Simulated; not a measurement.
SiH$_{4}$: molecular dynamics (part 1 of 3)

System: SiH$_{4}$.
Method: RKS revPBE-D4/def2-SVP.

It belongs to a series of runs on one base structure; here: dynamics from the highest image of the converged band.

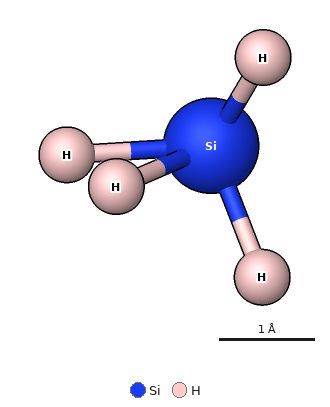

Figure 1. The input geometry (ball-and-stick view, seen at a tilt).

## The input
```yaml
crystal:
  periodic: [false, false, false]
  atoms:
    - { symbol: Si, position_ang: [0.245529, -2.0e-06, -0.508669] }
    - { symbol: H, position_ang: [0.570439, 3.0e-06, 1.140519] }
    - { symbol: H, position_ang: [1.483272, -2.0e-06, 0.426577] }
    - { symbol: H, position_ang: [-0.546265, 1.220865, -0.102265] }
    - { symbol: H, position_ang: [-0.546272, -1.220864, -0.102261] }
basis:
  gaussian: { orbitals: def2-SVP }
hamiltonian:
  xc: revpbe
  dispersion: d4
md:
  timestep: 0.5
  n_steps: 200
  ensemble: nve
  temperature: 100.0
  initial_velocities: maxwell_boltzmann
  seed: 10407
```

Machine: 1 thread of Intel Xeon @ 2.50GHz (Skylake/Cascade Lake), 32 GiB of memory available, shared host.

Run as:
```bash
dft run input.yaml --threads 1 --pin off --max-ram 2048MiB --backend cpu --events-out ev --progress --plain --runs-dir out
```

## The program's output
```
Engine: dft, x86_64-unknown-linux-gnu
Functional definition: revPBE
  parameter kappa = 1.245
  parameter beta = 0.06672455060314922
  exchange = pbe_x(kappa = kappa, mu = beta*pi^2/3)
  correlation = pbe_c(beta = beta)
428 factors; their error is unknown
mean field evaluation 1: about -7935.1454 eV, gradient 1.3e1 eV
mean field evaluation 2: about -7935.0845 eV, gradient 1.3e1 eV
mean field evaluation 4: about -7935.8865 eV, gradient 5.9e-1 eV
mean field evaluation 8: about -7935.8530 eV, gradient 1.1e-1 eV
mean field -7935.85299751 eV, -291.6372185443 hartree, gradient 3.6e-5 eV, S^2 0.000000; 0 other end points of the search recorded, 0 dependent functions left out
the calculation of the forces begins
reference -7935.85303061 eV, -291.6372197606 hartree; 9, 9 occupied and 29, 29 virtual orbitals, 428 factors
md step     0: t =     0.00 fs  T =   100.0 K  F+E_penalty+E_count = -7936.02139163 eV  E_kin = 0.038778 eV  conserved = -7935.98261363 eV  (23 SCF iters)
these checks for a lower state are left out or cut short: starts, cluster_reference, orbital_swaps, neighbouring_geometries, increment
428 factors; their error is unknown
mean field evaluation 16: about -7935.8869 eV, gradient 3.5e-1 eV
mean field -7935.85248992 eV, -291.6371998904 hartree, gradient 1.5e-5 eV, S^2 0.000000; 0 other end points of the search recorded, 0 dependent functions left out
the calculation of the forces begins
reference -7935.85252298 eV, -291.6372011055 hartree; 9, 9 occupied and 29, 29 virtual orbitals, 428 factors
md step     1: t =     0.50 fs  T =    97.3 K  F+E_penalty+E_count = -7936.02034764 eV  E_kin = 0.037743 eV  conserved = -7935.98260428 eV  (27 SCF iters)
[... from here on the SCF iterations and repeated set-up lines of each step are left out, up to the last step ...]
md step     2: t =     1.00 fs  T =    89.8 K  F+E_penalty+E_count = -7936.01741073 eV  E_kin = 0.034832 eV  conserved = -7935.98257896 eV  (27 SCF iters)
md step     3: t =     1.50 fs  T =    78.5 K  F+E_penalty+E_count = -7936.01297522 eV  E_kin = 0.030433 eV  conserved = -7935.98254255 eV  (27 SCF iters)
md step     4: t =     2.00 fs  T =    64.8 K  F+E_penalty+E_count = -7936.00761965 eV  E_kin = 0.025120 eV  conserved = -7935.98249930 eV  (27 SCF iters)
md step     5: t =     2.50 fs  T =    50.5 K  F+E_penalty+E_count = -7936.00202789 eV  E_kin = 0.019572 eV  conserved = -7935.98245548 eV  (27 SCF iters)
md step     6: t =     3.00 fs  T =    37.3 K  F+E_penalty+E_count = -7935.99689635 eV  E_kin = 0.014480 eV  conserved = -7935.98241643 eV  (27 SCF iters)
md step     7: t =     3.50 fs  T =    27.0 K  F+E_penalty+E_count = -7935.99284633 eV  E_kin = 0.010459 eV  conserved = -7935.98238696 eV  (20 SCF iters)
md step     8: t =     4.00 fs  T =    20.6 K  F+E_penalty+E_count = -7935.99034662 eV  E_kin = 0.007976 eV  conserved = -7935.98237070 eV  (20 SCF iters)
md step     9: t =     4.50 fs  T =    18.8 K  F+E_penalty+E_count = -7935.98965584 eV  E_kin = 0.007286 eV  conserved = -7935.98236964 eV  (20 SCF iters)
md step    10: t =     5.00 fs  T =    21.7 K  F+E_penalty+E_count = -7935.99079076 eV  E_kin = 0.008407 eV  conserved = -7935.98238392 eV  (20 SCF iters)
md step    11: t =     5.50 fs  T =    28.7 K  F+E_penalty+E_count = -7935.99352464 eV  E_kin = 0.011113 eV  conserved = -7935.98241174 eV  (20 SCF iters)
md step    12: t =     6.00 fs  T =    38.6 K  F+E_penalty+E_count = -7935.99741662 eV  E_kin = 0.014967 eV  conserved = -7935.98244949 eV  (20 SCF iters)
md step    13: t =     6.50 fs  T =    50.0 K  F+E_penalty+E_count = -7936.00187036 eV  E_kin = 0.019378 eV  conserved = -7935.98249272 eV  (27 SCF iters)
md step    14: t =     7.00 fs  T =    61.1 K  F+E_penalty+E_count = -7936.00621243 eV  E_kin = 0.023678 eV  conserved = -7935.98253427 eV  (27 SCF iters)
md step    15: t =     7.50 fs  T =    70.2 K  F+E_penalty+E_count = -7936.00979053 eV  E_kin = 0.027222 eV  conserved = -7935.98256844 eV  (26 SCF iters)
md step    16: t =     8.00 fs  T =    76.0 K  F+E_penalty+E_count = -7936.01206867 eV  E_kin = 0.029479 eV  conserved = -7935.98259010 eV  (27 SCF iters)
md step    17: t =     8.50 fs  T =    77.7 K  F+E_penalty+E_count = -7936.01271205 eV  E_kin = 0.030117 eV  conserved = -7935.98259483 eV  (26 SCF iters)
md step    18: t =     9.00 fs  T =    75.0 K  F+E_penalty+E_count = -7936.01164905 eV  E_kin = 0.029067 eV  conserved = -7935.98258194 eV  (23 SCF iters)
md step    19: t =     9.50 fs  T =    68.4 K  F+E_penalty+E_count = -7936.00908959 eV  E_kin = 0.026537 eV  conserved = -7935.98255268 eV  (26 SCF iters)
md step    20: t =    10.00 fs  T =    59.3 K  F+E_penalty+E_count = -7936.00549916 eV  E_kin = 0.022987 eV  conserved = -7935.98251183 eV  (26 SCF iters)
md step    21: t =    10.50 fs  T =    49.1 K  F+E_penalty+E_count = -7936.00152221 eV  E_kin = 0.019055 eV  conserved = -7935.98246678 eV  (26 SCF iters)
md step    22: t =    11.00 fs  T =    39.8 K  F+E_penalty+E_count = -7935.99786666 eV  E_kin = 0.015441 eV  conserved = -7935.98242591 eV  (26 SCF iters)
md step    23: t =    11.50 fs  T =    32.9 K  F+E_penalty+E_count = -7935.99517173 eV  E_kin = 0.012775 eV  conserved = -7935.98239703 eV  (26 SCF iters)
md step    24: t =    12.00 fs  T =    29.7 K  F+E_penalty+E_count = -7935.99388717 eV  E_kin = 0.011502 eV  conserved = -7935.98238529 eV  (20 SCF iters)
md step    25: t =    12.50 fs  T =    30.4 K  F+E_penalty+E_count = -7935.99419376 eV  E_kin = 0.011802 eV  conserved = -7935.98239190 eV  (22 SCF iters)
md step    26: t =    13.00 fs  T =    35.0 K  F+E_penalty+E_count = -7935.99598413 eV  E_kin = 0.013570 eV  conserved = -7935.98241397 eV  (21 SCF iters)
md step    27: t =    13.50 fs  T =    42.5 K  F+E_penalty+E_count = -7935.99890710 eV  E_kin = 0.016462 eV  conserved = -7935.98244544 eV  (28 SCF iters)
md step    28: t =    14.00 fs  T =    51.5 K  F+E_penalty+E_count = -7936.00246155 eV  E_kin = 0.019983 eV  conserved = -7935.98247869 eV  (28 SCF iters)
md step    29: t =    14.50 fs  T =    60.9 K  F+E_penalty+E_count = -7936.00611426 eV  E_kin = 0.023608 eV  conserved = -7935.98250664 eV  (28 SCF iters)
md step    30: t =    15.00 fs  T =    69.3 K  F+E_penalty+E_count = -7936.00941267 eV  E_kin = 0.026889 eV  conserved = -7935.98252387 eV  (28 SCF iters)
md step    31: t =    15.50 fs  T =    76.2 K  F+E_penalty+E_count = -7936.01207128 eV  E_kin = 0.029543 eV  conserved = -7935.98252793 eV  (28 SCF iters)
md step    32: t =    16.00 fs  T =    81.2 K  F+E_penalty+E_count = -7936.01401688 eV  E_kin = 0.031499 eV  conserved = -7935.98251776 eV  (27 SCF iters)
md step    33: t =    16.50 fs  T =    84.8 K  F+E_penalty+E_count = -7936.01539760 eV  E_kin = 0.032902 eV  conserved = -7935.98249578 eV  (27 SCF iters)
md step    34: t =    17.00 fs  T =    87.9 K  F+E_penalty+E_count = -7936.01655322 eV  E_kin = 0.034089 eV  conserved = -7935.98246445 eV  (27 SCF iters)
md step    35: t =    17.50 fs  T =    91.6 K  F+E_penalty+E_count = -7936.01796828 eV  E_kin = 0.035540 eV  conserved = -7935.98242843 eV  (27 SCF iters)
md step    36: t =    18.00 fs  T =    97.5 K  F+E_penalty+E_count = -7936.02020815 eV  E_kin = 0.037816 eV  conserved = -7935.98239179 eV  (24 SCF iters)
md step    37: t =    18.50 fs  T =   107.0 K  F+E_penalty+E_count = -7936.02385493 eV  E_kin = 0.041497 eV  conserved = -7935.98235808 eV  (27 SCF iters)
md step    38: t =    19.00 fs  T =   121.5 K  F+E_penalty+E_count = -7936.02944768 eV  E_kin = 0.047117 eV  conserved = -7935.98233043 eV  (28 SCF iters)
md step    39: t =    19.50 fs  T =   142.1 K  F+E_penalty+E_count = -7936.03743142 eV  E_kin = 0.055120 eV  conserved = -7935.98231118 eV  (26 SCF iters)
md step    40: t =    20.00 fs  T =   169.7 K  F+E_penalty+E_count = -7936.04812161 eV  E_kin = 0.065820 eV  conserved = -7935.98230200 eV  (26 SCF iters, 3 dispersion substeps)
md step    41: t =    20.50 fs  T =   204.7 K  F+E_penalty+E_count = -7936.06167967 eV  E_kin = 0.079377 eV  conserved = -7935.98230218 eV  (26 SCF iters, 3 dispersion substeps)
md step    42: t =    21.00 fs  T =   247.1 K  F+E_penalty+E_count = -7936.07811899 eV  E_kin = 0.095809 eV  conserved = -7935.98230983 eV  (26 SCF iters, 3 dispersion substeps)
md step    43: t =    21.50 fs  T =   296.6 K  F+E_penalty+E_count = -7936.09732961 eV  E_kin = 0.115007 eV  conserved = -7935.98232294 eV  (26 SCF iters, 3 dispersion substeps)
md step    44: t =    22.00 fs  T =   352.7 K  F+E_penalty+E_count = -7936.11912411 eV  E_kin = 0.136787 eV  conserved = -7935.98233723 eV  (26 SCF iters, 3 dispersion substeps)
md step    45: t =    22.50 fs  T =   415.1 K  F+E_penalty+E_count = -7936.14330773 eV  E_kin = 0.160960 eV  conserved = -7935.98234768 eV  (26 SCF iters, 3 dispersion substeps)
md step    46: t =    23.00 fs  T =   483.3 K  F+E_penalty+E_count = -7936.16976125 eV  E_kin = 0.187413 eV  conserved = -7935.98234831 eV  (26 SCF iters, 3 dispersion substeps)
md step    47: t =    23.50 fs  T =   557.5 K  F+E_penalty+E_count = -7936.19853075 eV  E_kin = 0.216196 eV  conserved = -7935.98233427 eV  (26 SCF iters, 3 dispersion substeps)
md step    48: t =    24.00 fs  T =   638.5 K  F+E_penalty+E_count = -7936.22990755 eV  E_kin = 0.247604 eV  conserved = -7935.98230340 eV  (26 SCF iters, 3 dispersion substeps)
md step    49: t =    24.50 fs  T =   727.8 K  F+E_penalty+E_count = -7936.26447842 eV  E_kin = 0.282225 eV  conserved = -7935.98225387 eV  (26 SCF iters, 3 dispersion substeps)
md step    50: t =    25.00 fs  T =   827.7 K  F+E_penalty+E_count = -7936.30313910 eV  E_kin = 0.320950 eV  conserved = -7935.98218904 eV  (26 SCF iters, 3 dispersion substeps)
md step    51: t =    25.50 fs  T =   941.1 K  F+E_penalty+E_count = -7936.34704357 eV  E_kin = 0.364927 eV  conserved = -7935.98211617 eV  (25 SCF iters, 3 dispersion substeps)
md step    52: t =    26.00 fs  T =  1071.3 K  F+E_penalty+E_count = -7936.39749013 eV  E_kin = 0.415444 eV  conserved = -7935.98204620 eV  (25 SCF iters, 3 dispersion substeps)
md step    53: t =    26.50 fs  T =  1221.7 K  F+E_penalty+E_count = -7936.45575087 eV  E_kin = 0.473758 eV  conserved = -7935.98199242 eV  (25 SCF iters, 3 dispersion substeps)
md step    54: t =    27.00 fs  T =  1394.9 K  F+E_penalty+E_count = -7936.52286982 eV  E_kin = 0.540902 eV  conserved = -7935.98196742 eV  (25 SCF iters, 3 dispersion substeps)
md step    55: t =    27.50 fs  T =  1592.4 K  F+E_penalty+E_count = -7936.59947159 eV  E_kin = 0.617491 eV  conserved = -7935.98198051 eV  (23 SCF iters, 3 dispersion substeps)
md step    56: t =    28.00 fs  T =  1814.4 K  F+E_penalty+E_count = -7936.68562358 eV  E_kin = 0.703588 eV  conserved = -7935.98203552 eV  (24 SCF iters, 3 dispersion substeps)
md step    57: t =    28.50 fs  T =  2059.6 K  F+E_penalty+E_count = -7936.78078408 eV  E_kin = 0.798654 eV  conserved = -7935.98213027 eV  (24 SCF iters, 3 dispersion substeps)
md step    58: t =    29.00 fs  T =  2325.0 K  F+E_penalty+E_count = -7936.88384278 eV  E_kin = 0.901585 eV  conserved = -7935.98225789 eV  (24 SCF iters, 3 dispersion substeps)
md step    59: t =    29.50 fs  T =  2606.7 K  F+E_penalty+E_count = -7936.99323353 eV  E_kin = 1.010824 eV  conserved = -7935.98240978 eV  (24 SCF iters, 3 dispersion substeps)
md step    60: t =    30.00 fs  T =  2899.8 K  F+E_penalty+E_count = -7937.10707841 eV  E_kin = 1.124501 eV  conserved = -7935.98257765 eV  (24 SCF iters, 3 dispersion substeps)
md step    61: t =    30.50 fs  T =  3199.1 K  F+E_penalty+E_count = -7937.22332137 eV  E_kin = 1.240565 eV  conserved = -7935.98275633 eV  (24 SCF iters, 3 dispersion substeps)
md step    62: t =    31.00 fs  T =  3499.1 K  F+E_penalty+E_count = -7937.33981604 eV  E_kin = 1.356872 eV  conserved = -7935.98294431 eV  (24 SCF iters, 3 dispersion substeps)
md step    63: t =    31.50 fs  T =  3793.9 K  F+E_penalty+E_count = -7937.45435850 eV  E_kin = 1.471218 eV  conserved = -7935.98314094 eV  (24 SCF iters, 5 dispersion substeps)
md step    64: t =    32.00 fs  T =  4077.9 K  F+E_penalty+E_count = -7937.56468513 eV  E_kin = 1.581338 eV  conserved = -7935.98334723 eV  (24 SCF iters, 5 dispersion substeps)
md step    65: t =    32.50 fs  T =  4345.0 K  F+E_penalty+E_count = -7937.66845345 eV  E_kin = 1.684892 eV  conserved = -7935.98356117 eV  (24 SCF iters, 5 dispersion substeps)
md step    66: t =    33.00 fs  T =  4588.9 K  F+E_penalty+E_count = -7937.76325023 eV  E_kin = 1.779472 eV  conserved = -7935.98377818 eV  (24 SCF iters, 5 dispersion substeps)
md step    67: t =    33.50 fs  T =  4803.4 K  F+E_penalty+E_count = -7937.84663990 eV  E_kin = 1.862650 eV  conserved = -7935.98398960 eV  (24 SCF iters, 5 dispersion substeps)
md step    68: t =    34.00 fs  T =  4982.4 K  F+E_penalty+E_count = -7937.91626268 eV  E_kin = 1.932078 eV  conserved = -7935.98418461 eV  (24 SCF iters, 5 dispersion substeps)
md step    69: t =    34.50 fs  T =  5120.5 K  F+E_penalty+E_count = -7937.96996501 eV  E_kin = 1.985612 eV  conserved = -7935.98435321 eV  (24 SCF iters, 5 dispersion substeps)
md step    70: t =    35.00 fs  T =  5212.9 K  F+E_penalty+E_count = -7938.00593247 eV  E_kin = 2.021447 eV  conserved = -7935.98448532 eV  (24 SCF iters, 5 dispersion substeps)
md step    71: t =    35.50 fs  T =  5256.2 K  F+E_penalty+E_count = -7938.02281459 eV  E_kin = 2.038239 eV  conserved = -7935.98457516 eV  (24 SCF iters, 5 dispersion substeps)
md step    72: t =    36.00 fs  T =  5248.3 K  F+E_penalty+E_count = -7938.01981161 eV  E_kin = 2.035193 eV  conserved = -7935.98461879 eV  (23 SCF iters, 5 dispersion substeps)
md step    73: t =    36.50 fs  T =  5188.8 K  F+E_penalty+E_count = -7937.99672499 eV  E_kin = 2.012109 eV  conserved = -7935.98461636 eV  (24 SCF iters, 5 dispersion substeps)
md step    74: t =    37.00 fs  T =  5078.6 K  F+E_penalty+E_count = -7937.95395940 eV  E_kin = 1.969389 eV  conserved = -7935.98457031 eV  (23 SCF iters, 5 dispersion substeps)
md step    75: t =    37.50 fs  T =  4920.3 K  F+E_penalty+E_count = -7937.89248812 eV  E_kin = 1.908003 eV  conserved = -7935.98448500 eV  (22 SCF iters, 5 dispersion substeps)
md step    76: t =    38.00 fs  T =  4717.7 K  F+E_penalty+E_count = -7937.81378924 eV  E_kin = 1.829421 eV  conserved = -7935.98436809 eV  (24 SCF iters, 5 dispersion substeps)
md step    77: t =    38.50 fs  T =  4475.5 K  F+E_penalty+E_count = -7937.71975204 eV  E_kin = 1.735525 eV  conserved = -7935.98422679 eV  (24 SCF iters, 5 dispersion substeps)
md step    78: t =    39.00 fs  T =  4199.6 K  F+E_penalty+E_count = -7937.61257234 eV  E_kin = 1.628503 eV  conserved = -7935.98406972 eV  (24 SCF iters, 5 dispersion substeps)
md step    79: t =    39.50 fs  T =  3895.8 K  F+E_penalty+E_count = -7937.49463495 eV  E_kin = 1.510730 eV  conserved = -7935.98390525 eV  (24 SCF iters, 5 dispersion substeps)
md step    80: t =    40.00 fs  T =  3570.7 K  F+E_penalty+E_count = -7937.36839855 eV  E_kin = 1.384658 eV  conserved = -7935.98374094 eV  (24 SCF iters, 5 dispersion substeps)
md step    81: t =    40.50 fs  T =  3230.5 K  F+E_penalty+E_count = -7937.23629450 eV  E_kin = 1.252712 eV  conserved = -7935.98358235 eV  (24 SCF iters, 5 dispersion substeps)
md step    82: t =    41.00 fs  T =  2881.1 K  F+E_penalty+E_count = -7937.10065581 eV  E_kin = 1.117224 eV  conserved = -7935.98343188 eV  (24 SCF iters, 5 dispersion substeps)
md step    83: t =    41.50 fs  T =  2528.3 K  F+E_penalty+E_count = -7936.96369463 eV  E_kin = 0.980407 eV  conserved = -7935.98328768 eV  (24 SCF iters, 5 dispersion substeps)
md step    84: t =    42.00 fs  T =  2177.5 K  F+E_penalty+E_count = -7936.82754384 eV  E_kin = 0.844400 eV  conserved = -7935.98314373 eV  (24 SCF iters, 5 dispersion substeps)
md step    85: t =    42.50 fs  T =  1834.5 K  F+E_penalty+E_count = -7936.69436430 eV  E_kin = 0.711373 eV  conserved = -7935.98299088 eV  (24 SCF iters, 5 dispersion substeps)
md step    86: t =    43.00 fs  T =  1505.2 K  F+E_penalty+E_count = -7936.56650245 eV  E_kin = 0.583684 eV  conserved = -7935.98281830 eV  (24 SCF iters, 5 dispersion substeps)
md step    87: t =    43.50 fs  T =  1196.7 K  F+E_penalty+E_count = -7936.44667200 eV  E_kin = 0.464057 eV  conserved = -7935.98261500 eV  (24 SCF iters, 5 dispersion substeps)
md step    88: t =    44.00 fs  T =   917.4 K  F+E_penalty+E_count = -7936.33812430 eV  E_kin = 0.355750 eV  conserved = -7935.98237448 eV  (24 SCF iters, 5 dispersion substeps)
md step    89: t =    44.50 fs  T =   677.3 K  F+E_penalty+E_count = -7936.24474920 eV  E_kin = 0.262653 eV  conserved = -7935.98209634 eV  (24 SCF iters, 5 dispersion substeps)
md step    90: t =    45.00 fs  T =   488.1 K  F+E_penalty+E_count = -7936.17105644 eV  E_kin = 0.189265 eV  conserved = -7935.98179175 eV  (25 SCF iters, 5 dispersion substeps)
md step    91: t =    45.50 fs  T =   362.3 K  F+E_penalty+E_count = -7936.12197683 eV  E_kin = 0.140491 eV  conserved = -7935.98148576 eV  (25 SCF iters, 5 dispersion substeps)
md step    92: t =    46.00 fs  T =   312.6 K  F+E_penalty+E_count = -7936.10244736 eV  E_kin = 0.121232 eV  conserved = -7935.98121582 eV  (25 SCF iters, 5 dispersion substeps)
```

Run time: the revPBE-D4/def2-SVP dynamics run behind this (5 atoms in its input) took 1.9 min (wall time) on one thread of Intel Xeon Platinum 8259CL (Skylake/Cascade Lake). The machine was shared with other jobs. The program was a development build.
